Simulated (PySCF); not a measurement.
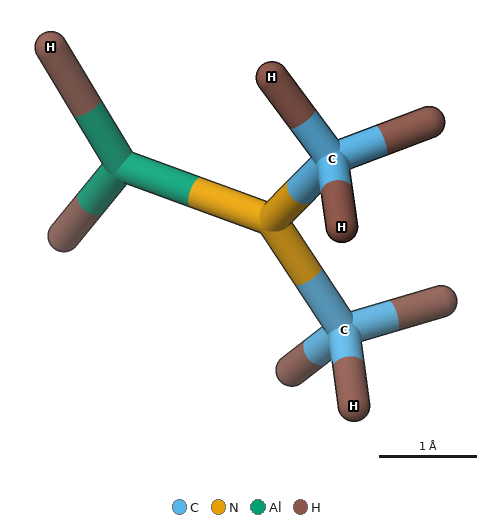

Fig. 1: The structure (stick view, seen at a tilt). Sticks mark near contacts. Bond lengths as drawn: Al–H 1.54 Å, Al–N 1.80 Å, C–H 1.09 to 1.10 Å and C–N 1.45 Å.

NMR shielding calculation of C$_{2}$H$_{8}$AlN

C$_{2}$H$_{8}$AlN, computed with GIAO BHandHLYP/pcSseg-1 NMR shielding, non-relativistic, gas phase (PySCF 2.14.0).

The geometry comes from this level: GFN2-xTB. Figures and captions count atoms from 1; the log counts them from 0 in places.

**Input**
```
{"job": {"kind": "nmr", "xc": "BHandHLYP", "basis": "pcSseg-1", "pop": true}, "charge": 0, "multiplicity": 1}
C     -0.377635     1.368824    -0.017330
N      0.051666    -0.016056     0.063410
C     -0.951248    -0.950661    -0.415597
Al     1.656359    -0.521182     0.690787
H     -1.274478     1.544923     0.588120
H      0.428789     2.003147     0.358406
H     -0.599906     1.658328    -1.051167
H     -1.874707    -0.880662     0.171183
H     -0.552259    -1.963703    -0.322774
H     -1.199436    -0.765200    -1.467270
H      2.030381    -2.016150     0.740705
H      2.663672     0.537705     1.179630
```

The first line tells a small driver script what to run in PySCF; the rest is the geometry in Å.

Run on 1 CPU thread, shared host.

Launch command:
```bash
OMP_NUM_THREADS=1 python <driver script> task.json out
```

**Output**
```
coarse grid: 9824 points
cycle   1  E = -378.0517889457  dE =  1.299e-01  |g| = 3.232e-01  |ddm| = 2.839e+00
cycle   2  E = -378.0523643780  dE = -5.754e-04  |g| = 3.507e-01  |ddm| = 4.919e-01
cycle   3  E = -378.0792071460  dE = -2.684e-02  |g| = 4.971e-02  |ddm| = 2.748e-01
cycle   4  E = -378.0797592133  dE = -5.521e-04  |g| = 9.025e-03  |ddm| = 4.100e-02
cycle   5  E = -378.0797752010  dE = -1.599e-05  |g| = 2.666e-03  |ddm| = 7.850e-03
cycle   6  E = -378.0797768885  dE = -1.688e-06  |g| = 4.886e-04  |ddm| = 2.341e-03
final grid: 88280 points
cycle   7  E = -378.0970688579  dE = -8.734e-06  |g| = 2.880e-03  |ddm| = 8.560e-03
cycle   8  E = -378.0970690637  dE = -2.058e-07  |g| = 2.722e-03  |ddm| = 4.090e-03
cycle   9  E = -378.0970708827  dE = -1.819e-06  |g| = 4.031e-04  |ddm| = 2.156e-03
cycle  10  E = -378.0970709142  dE = -3.146e-08  |g| = 7.257e-05  |ddm| = 2.599e-04
cycle  11  E = -378.0970709153  dE = -1.121e-09  |g| = 1.098e-05  |ddm| = 6.063e-05
cycle  12  E = -378.0970709153  dE = -2.979e-11  |g| = 1.247e-06  |ddm| = 1.398e-05
```

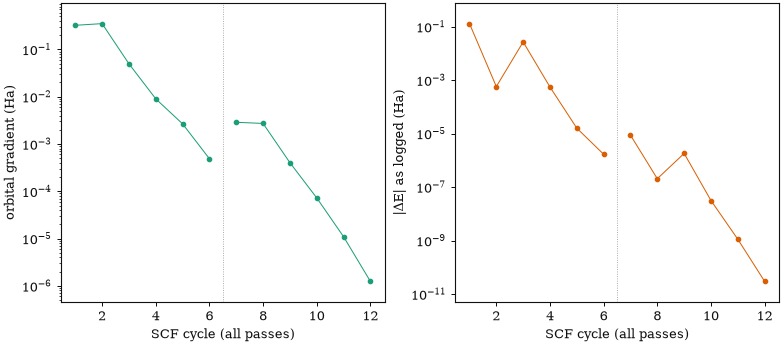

Fig. 2: Convergence of the self-consistent field: orbital gradient and size of the energy change against the SCF cycle. The dotted line marks the change from a coarse to the final integration grid. The first 6 cycles use a coarse grid, the final grid takes over at cycle 7, and the field converges after 12 cycles in all.

```
converged SCF energy = -378.0970709153

GIAO shielding tensors (ppm)
atom      isotropic    diamagn.    paramagn.     s11        s22        s33       span
  0 C      143.368     242.150     -98.781    118.676    130.206    181.223     62.548
  1 N      182.086     324.262    -142.176     79.003    232.647    234.608    155.605
  2 C      143.341     242.188     -98.848    118.661    130.161    181.200     62.539
  3 Al     360.376     796.207    -435.831    345.741    359.102    376.286     30.544
  4 H       29.207      29.163       0.044     25.078     27.074     35.470     10.392
  5 H       28.344      29.722      -1.377     23.787     27.463     33.784      9.997
  6 H       29.209      29.215      -0.006     25.083     27.075     35.468     10.386
  7 H       29.206      29.182       0.025     25.078     27.074     35.467     10.389
  8 H       28.340      29.740      -1.400     23.782     27.461     33.778      9.996
  9 H       29.209      29.235      -0.027     25.083     27.077     35.466     10.382
 10 H       27.643      30.258      -2.615     24.600     25.845     32.485      7.884
 11 H       27.650      30.264      -2.614     24.604     25.846     32.498      7.894
```

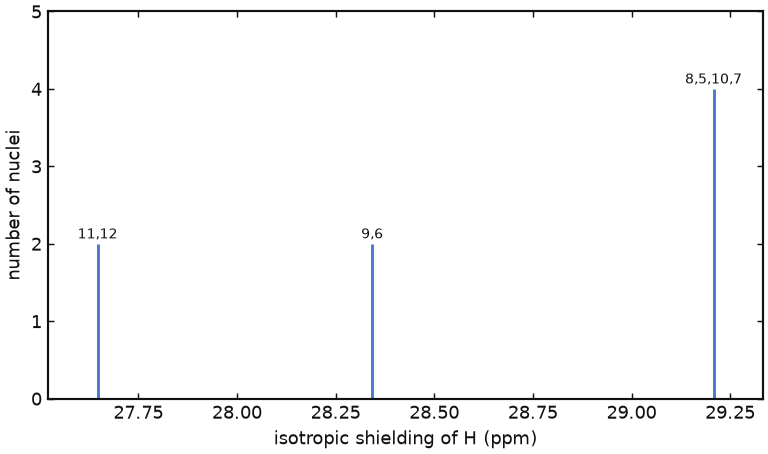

Fig. 3: Isotropic shieldings of the hydrogen nuclei in this fixed geometry, labelled by atom number; shielding grows to the right, so chemical shift grows to the left. The least shielded is H11 (27.6 ppm), the most shielded H7 (29.2 ppm).

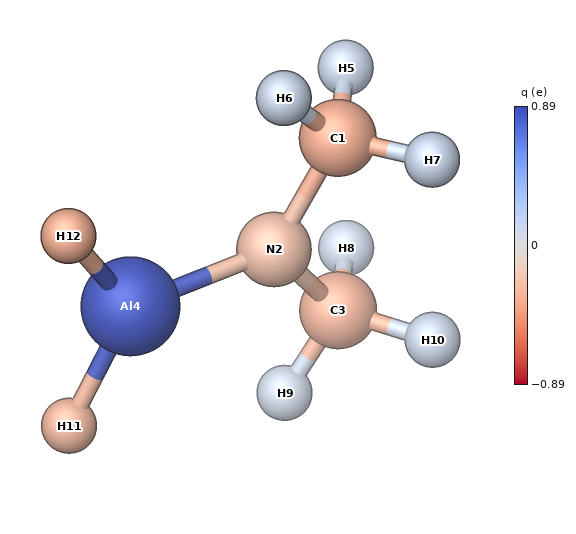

Fig. 4: ESP-fitted charges, as the colour of each atom (ball-and-stick view, seen at a tilt; atoms are numbered from 1 in the order of the input). By element: C −0.36, N −0.24, Al +0.85 and H −0.30 to +0.13 e.

**Key numbers**

| quantity | value |
| --- | --- |
| outcome | converged |
| total energy | −378.097071 hartree |
| HOMO | −7.56 eV |
| LUMO | 0.00 eV |
| dipole moment | 1.08 D |
| isotropic shielding, C | 143.3 ppm |
| isotropic shielding, N | 182.1 ppm |
| isotropic shielding, Al | 360.4 ppm |
| isotropic shielding, H | 27.6 to 29.2 ppm |
| wall time | 12 s |
| peak memory | 0.56 GiB |

**Remarks**

Settings chosen away from the usual ones: BHandHLYP/pcSseg-1.

Hardware used: one thread of Arm Neoverse N1. The machine was shared with other jobs.
